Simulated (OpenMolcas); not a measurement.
# C$_{7}$H$_{9}$N: single-point calculation (part 1 of 3)

- system: C$_{7}$H$_{9}$N (3,5-Dimethylpyridine), SMILES Cc1cncc(C)c1
- method: CASSCF/ANO-RCC-VDZ, DKH2 (OpenMolcas 26.06)

The geometry comes from this level: GFN2-xTB.

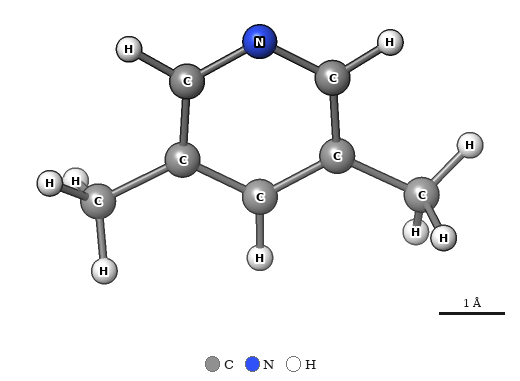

Figure 1. The input geometry (ball-and-stick view, seen at a tilt).

Input file
```
&GATEWAY
 Coord = coord.xyz
 Basis = ANO-RCC-MB
 Group = NoSym

&SEWARD

&RASSCF
 FileOrb = $CurrDir/step1.ScfOrb
 Alter = 2
 1 23 29
 1 30 35
 Spin = 1
 Nactel = 2 0 0
 Inactive = 28
 Ras2 = 2
 OrbListing = Nothing
>>> COPY $Project.RunFile RUNFIL1
>>> COPY $Project.RasOrb INPORB

&GATEWAY
 Coord = coord.xyz
 Basis = ANO-RCC-VDZ
 Group = NoSym
 RICD

&SEWARD
>>> COPY $Project.RunFile RUNFIL2

&EXPBAS

&RASSCF
 FileOrb = $Project.ExpOrb
 Spin = 1
 Nactel = 2 0 0
 Inactive = 28
 Ras2 = 2
 OrbListing = Nothing
 OrbAppear = Compact
```

File coord.xyz
```
17

C      1.358970    -2.227050     0.107030
C      0.890870    -0.810990    -0.013440
C      1.785520     0.233970    -0.222450
N      1.424240     1.500690    -0.314050
C      0.142450     1.797640    -0.202730
C     -0.854390     0.849500     0.005360
C     -2.295670     1.239560     0.099420
C     -0.452760    -0.476950     0.099810
H      0.608400    -2.916890    -0.273140
H      2.287380    -2.374030    -0.439620
H      1.541000    -2.470180     1.154510
H      2.847010     0.043930    -0.323030
H     -0.101110     2.850020    -0.281570
H     -2.756200     1.201610    -0.888830
H     -2.839380     0.559040     0.751290
H     -2.396890     2.253560     0.479340
H     -1.189420    -1.253450     0.262090
```

Launch command:
```bash
export MOLCAS_MEM=1860
pymolcas step2.inp > step2.log
```

The program's output
```
--- Start Module: gateway ---

                                              &GATEWAY

                       available to each process: 1.9 GB of memory, 1 thread

++    Symmetry information:
      ---------------------

                    Character Table for C1

                             E
                    a        1  x, y, xy, Rz, z, xz, Ry, yz, Rx, I
--

++    Basis set information:
      ----------------------

      Basis set label: C.ANO-RCC...2S1P.

      Electronic valence basis set:
      ------------------
      Associated Effective Charge   6.000000 au
      Associated Actual Charge      6.000000 au
      Nuclear Model: Point charge

      Shell  nPrim  nBasis  Cartesian Spherical Contaminant
         s      14       2        X
         p       9       1        X

      Basis set label: N.ANO-RCC...2S1P.

      Electronic valence basis set:
      ------------------
      Associated Effective Charge   7.000000 au
      Associated Actual Charge      7.000000 au
      Nuclear Model: Point charge

      Shell  nPrim  nBasis  Cartesian Spherical Contaminant
         s      14       2        X
         p       9       1        X

      Basis set label: C.ANO-RCC...2S1P.

      Electronic valence basis set:
      ------------------
      Associated Effective Charge   6.000000 au
      Associated Actual Charge      6.000000 au
      Nuclear Model: Point charge

      Shell  nPrim  nBasis  Cartesian Spherical Contaminant
         s      14       2        X
         p       9       1        X

      Basis set label: H.ANO-RCC...1S.

      Electronic valence basis set:
      ------------------
      Associated Effective Charge   1.000000 au
      Associated Actual Charge      1.000000 au
      Nuclear Model: Point charge

      Shell  nPrim  nBasis  Cartesian Spherical Contaminant
         s       8       1        X
--

++    Molecular structure info:
      -------------------------

                    ************************************************
                    **** Cartesian Coordinates / bohr, angstrom ****
                    ************************************************

     Center  Label                x              y              z                     x              y              z
        1      C1               2.568081      -4.208515       0.202257              1.358970      -2.227050       0.107030
        2      C2               1.683500      -1.532549      -0.025398              0.890870      -0.810990      -0.013440
        3      C3               3.374144       0.442139      -0.420370              1.785520       0.233970      -0.222450
        4      N4               2.691424       2.835893      -0.593468              1.424240       1.500690      -0.314050
        5      C5               0.269191       3.397047      -0.383104              0.142450       1.797640      -0.202730
        6      C6              -1.614563       1.605322       0.010129             -0.854390       0.849500       0.005360
        7      C7              -4.338188       2.342429       0.187877             -2.295670       1.239560       0.099420
        8      C8              -0.855592      -0.901305       0.188614             -0.452760      -0.476950       0.099810
        9      H9               1.149709      -5.512123      -0.516160              0.608400      -2.916890      -0.273140
       10      H10              4.322522      -4.486267      -0.830761              2.287380      -2.374030      -0.439620
       11      H11              2.912068      -4.667964       2.181708              1.541000      -2.470180       1.154510
       12      H12              5.380069       0.083016      -0.610438              2.847010       0.043930      -0.323030
       13      H13             -0.191070       5.385757      -0.532090             -0.101110       2.850020      -0.281570
       14      H14             -5.208463       2.270714      -1.679645             -2.756200       1.201610      -0.888830
       15      H15             -5.365651       1.056432       1.419732             -2.839380       0.559040       0.751290
       16      H16             -4.529466       4.258611       0.905821             -2.396890       2.253560       0.479340
       17      H17             -2.247678      -2.368677       0.495278             -1.189420      -1.253450       0.262090

                    *************************************************
                    **** InterNuclear Distances / bohr, angstrom ****
                    *************************************************

     Atom centers         bohr        angstrom
   17 H17       8 C8      2.045758        1.082569
   12 H12       3 C3      2.046664        1.083048
   13 H13       5 C5      2.046706        1.083070
   10 H10       1 C1      2.054832        1.087370
   16 H16       7 C7      2.055185        1.087557
   15 H15       7 C7      2.055951        1.087963
    9 H9        1 C1      2.056039        1.088009
   11 H11       1 C1      2.060981        1.090624
   14 H14       7 C7      2.061592        1.090947
    4 N4        3 C3      2.495221        1.320414
    5 C5        4 N4      2.495267        1.320438
    8 C8        6 C6      2.625085        1.389135
    8 C8        2 C2      2.625121        1.389154
    6 C6        5 C5      2.629342        1.391388
    3 C3        2 C2      2.629386        1.391411
    7 C7        6 C6      2.827198        1.496089
    2 C2        1 C1      2.827561        1.496281
   11 H11       9 H9      3.331216        1.762804
   11 H11      10 H10     3.331271        1.762832
   16 H16      14 H14
   15 H15      14 H14     3.332466        1.763465
   16 H16      15 H15     3.349218        1.772330
   10 H10       9 H9      3.349342        1.772396
   12 H12       4 N4      3.848043        2.036297
   13 H13       4 N4      3.848941        2.036772
   11 H11       2 C2      4.026353        2.130654
   14 H14       6 C6      4.026686        2.130830
   10 H10       2 C2      4.041966        2.138916
   16 H16       6 C6      4.042136        2.139006
   15 H15       6 C6      4.044616        2.140319
    9 H9        2 C2      4.045095        2.140572
   17 H17       2 C2      4.052700        2.144596
   17 H17       6 C6      4.053255        2.144890
   13 H13       6 C6      4.075785        2.156812
   12 H12       2 C2      4.076388        2.157132
    5 C5        3 C3      4.286444        2.268288
    8 C8        3 C3      4.479550        2.370476
    8 C8        5 C5      4.479713        2.370562
    6 C6        4 N4      4.518867        2.391281
    4 N4        2 C2      4.519060        2.391383
    6 C6        2 C2      4.552441        2.409048
   12 H12      10 H10     4.695241        2.484615
   16 H16      13 H13     4.707411        2.491055
   17 H17      15 H15     4.723107        2.499361
   17 H17       9 H9      4.737774        2.507122
    8 C8        7 C7      4.759231        2.518477
    8 C8        1 C1      4.760185        2.518981
    3 C3        1 C1      4.760880        2.519349
    7 C7        5 C5      4.760901        2.519360
   10 H10       3 C3      5.035576        2.664712
   16 H16       5 C5      5.042889        2.668582
   15 H15       8 C8      5.068433        2.682099
    9 H9        8 C8      5.077163        2.686719
    6 C6        3 C3      5.140576        2.720276
    5 C5        2 C2      5.140928        2.720462
   17 H17       7 C7      5.163259        2.732279
   17 H17       1 C1      5.163565        2.732441
   13 H13       7 C7      5.194110        2.748605
   12 H12       1 C1      5.194707        2.748921
    8 C8        4 N4      5.211490        2.757801
--

            Nuclear Potential Energy            346.51941802 au

--- Stop Module: gateway /rc=_RC_ALL_IS_WELL_ ---

--- Start Module: seward ---

                                              &SEWARD

                       available to each process: 1.9 GB of memory, 1 thread

               SEWARD will generate:
                  Multipole Moment integrals up to order  2
                  Kinetic Energy integrals
                  Nuclear Attraction integrals (point charge)
                  One-Electron Hamiltonian integrals
                  Velocity integrals
                  Relativistic Douglas-Kroll-Hess integrals:
                    - Parametrization         : EXP
                    - DKH order of Hamiltonian: 2
                    - DKH order of Properties : 0
                         - multipole moment operators
                         - electric potential operators
                         - contact operators
                  Orbital angular momentum around (  0.4382   0.4617  -0.0967 )
                  Velocity quadrupole around (  0.4382   0.4617  -0.0967 )
                  Atomic mean-field integrals
                  Two-Electron Repulsion integrals

                   Integrals are discarded if absolute value <: 1.00E-14
                   Integral cutoff threshold is set to       <: 1.00E-16

            Nuclear Potential Energy            346.51941802 au

      Basis set specifications :
      Symmetry species         a
      Basis functions           49

--- Stop Module: seward /rc=_RC_ALL_IS_WELL_ ---
--- Module seward spent 8 seconds ---

--- Start Module: rasscf ---

                                              &RASSCF

                       available to each process: 1.9 GB of memory, 1 thread

      Header of the ONEINT file:
      --------------------------

      OrdInt status: non-squared

      Cartesian coordinates in angstrom:
      -----------------------------------------------------
      No.  Label        X            Y            Z
      -----------------------------------------------------
       1   C1         1.35897000  -2.22705000   0.10703000
       2   C2         0.89087000  -0.81099000  -0.01344000
       3   C3         1.78552000   0.23397000  -0.22245000
       4   N4         1.42424000   1.50069000  -0.31405000
       5   C5         0.14245000   1.79764000  -0.20273000
       6   C6        -0.85439000   0.84950000   0.00536000
       7   C7        -2.29567000   1.23956000   0.09942000
       8   C8        -0.45276000  -0.47695000   0.09981000
       9   H9         0.60840000  -2.91689000  -0.27314000
      10   H10        2.28738000  -2.37403000  -0.43962000
      11   H11        1.54100000  -2.47018000   1.15451000
      12   H12        2.84701000   0.04393000  -0.32303000
      13   H13       -0.10111000   2.85002000  -0.28157000
      14   H14       -2.75620000   1.20161000  -0.88883000
      15   H15       -2.83938000   0.55904000   0.75129000
      16   H16       -2.39689000   2.25356000   0.47934000
      17   H17       -1.18942000  -1.25345000   0.26209000
      -----------------------------------------------------
      Nuclear repulsion energy =  346.51941802

++    Wave function specifications:
      -----------------------------

      Number of closed shell electrons          56
      Number of electrons in active shells       2
      Max number of holes in RAS1 space          0
      Max nr of electrons in RAS3 space          0
      Number of inactive orbitals               28
      Number of active orbitals                  2
      Number of secondary orbitals              19
      Spin quantum number                      0.0
      State symmetry                             1
--

++    Orbital specifications:
      -----------------------

      Symmetry species                           1
                                                 a
      Frozen orbitals                            0
      Inactive orbitals                         28
      Active orbitals                            2
      RAS1 orbitals                              0
      RAS2 orbitals                              2
      RAS3 orbitals                              0
      Secondary orbitals                        19
      Deleted orbitals                           0
      Number of basis functions                 49
--

++    CI expansion specifications:
      ----------------------------

      Number of CSFs                             3
      Number of spin combinations                3
      Number of determinants                     4
      Number of root(s) required                 1
      Root chosen for geometry opt.              1
      CI root used                               1

      highest root included in the CI            1
      max. size of the explicit Hamiltonian      3
--

++    Optimization specifications:
      ----------------------------

      RASSCF algorithm: Conventional
      Maximum number of macro iterations       200
      Maximum number of SX iterations          100
      Threshold for RASSCF energy            1.000E-08
      Threshold for max MO rotation          1.000E-01
      Threshold for max BLB element          1.000E-04
      Level shift parameter                  5.000E-01
      Make Quasi-Newton update
--

      The MO-coefficients are taken from the file:
      step1.ScfOrb
      Title: SCF orbitals

      Total molecular charge    0.00

      Molecular orbitals exchanged:
        In symmetry  1 :  23  29
        In symmetry  1 :  30  35

      ************************************************************************************************************************
      *                                            Wave function control section                                             *
      ************************************************************************************************************************

                                         RASSCF iterations: Energy and convergence statistics
                                         ----------------------------------------------------
```

The OpenMolcas run behind this (17 atoms in its input) took 16 s of wall time on one thread of Arm Neoverse V2. The host was shared, so the time is rough.
